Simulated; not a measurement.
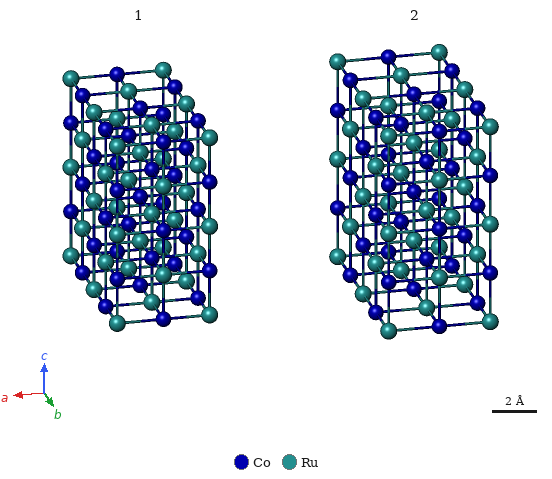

Two geometries of solid CoRu (a generated structure, set up in Fm-3m) (coarse preliminary run), drawn at one scale. One is the start of a relaxation, the other its converged end. The picture is a ball-and-stick view of the conventional cell (4 times the calculation's cell), repeated 1 × 2 × 2 with one cell outlined, seen from a free direction. Lengths and directions refer to the drawn axes.

Computed with DFT PBE, scalar-relativistic, plane waves, PAW. Set-up: plane-wave cutoff 420 eV; k-point mesh 6 × 6 × 6; occupations gaussian; smearing width 0.1 eV; collinear spin; cell and atoms relaxed; force threshold 0.04 eV/Å; at most 70 steps.

Question: Which one is relaxed?

Answer: Structure 2 is the relaxed one. The atoms keep their places relative to the cell (all moves are under 0.005 Å). Cell: a = b = c 4.412 → 4.855 Å (+10.0 %). Volume +33.2 %. Some distances before and after: Co–Ru 2.206 → 2.428 Å. The space group stays Fm-3m (No. 225). The energy falls by 772 meV per atom in 6 accepted moves (8 points after the start). All forces vanish by symmetry, so only the cell relaxes. Pressure: 92.15 GPa at the start and 0.12 GPa at the end. The SCF was repeated twice at an unchanged geometry on a basis and grid sized afresh for the cell, which shifted the energy by 23.3 meV per atom at most. The run may lie on a higher electronic state than the lowest, so the end point isn't shown to be the ground-state structure.

Time and hardware: the PBE cell relaxation behind this (2 atoms in its input) took 56 s (wall time) on one thread of Intel Xeon at 2.5 GHz (Skylake/Cascade Lake), with a peak memory of 0.36 GiB. Command: `dft run input.yaml --threads 1 --pin off --max-ram 2560MiB --backend cpu --events-out ev --progress --plain --runs-dir out`. The host was shared, so the time is rough. The program was a development build.
